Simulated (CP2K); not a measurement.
# The C K edge of methanol in the gas phase

The C K edge of one free molecule of methanol (CH₄O), computed by linear-response time-dependent DFT in CP2K (PBE with 45 % exact exchange, aug-cc-pVTZ basis) at a relaxed geometry; the core level is corrected by the GW2X method. Each line is drawn as a Gaussian of 0.4 eV full width. The dashed line marks the ionisation threshold.

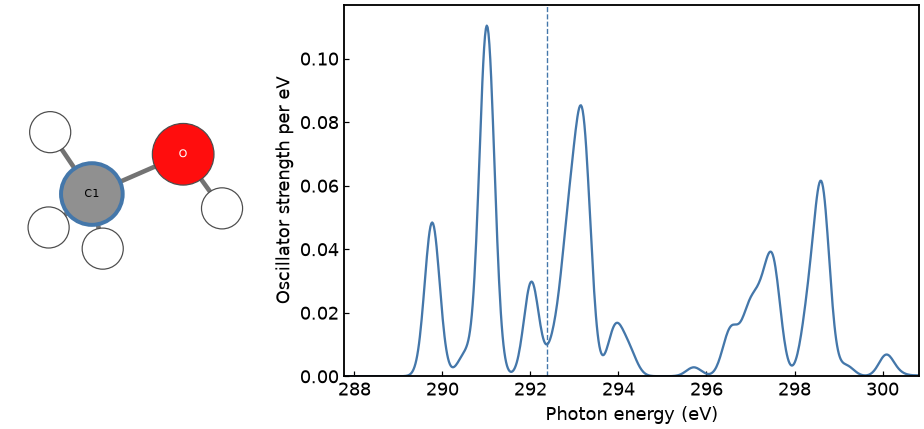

The first maximum lies at 289.8 eV, 2.6 eV below the threshold at 292.4 eV. Against measured spectra such C 1s lines come out up to 2.5 eV too high, by how much varies from molecule to molecule. Vibrations aren't included. Lines above the threshold stand for a continuum and depend on the basis set.

Run time: 20 s on 2 threads of Arm Neoverse V1, shared host (CP2K, core-level spectrum, PBEh(45%), all-electron, CH4O, 6 atoms, basis aug-cc-pVTZ).
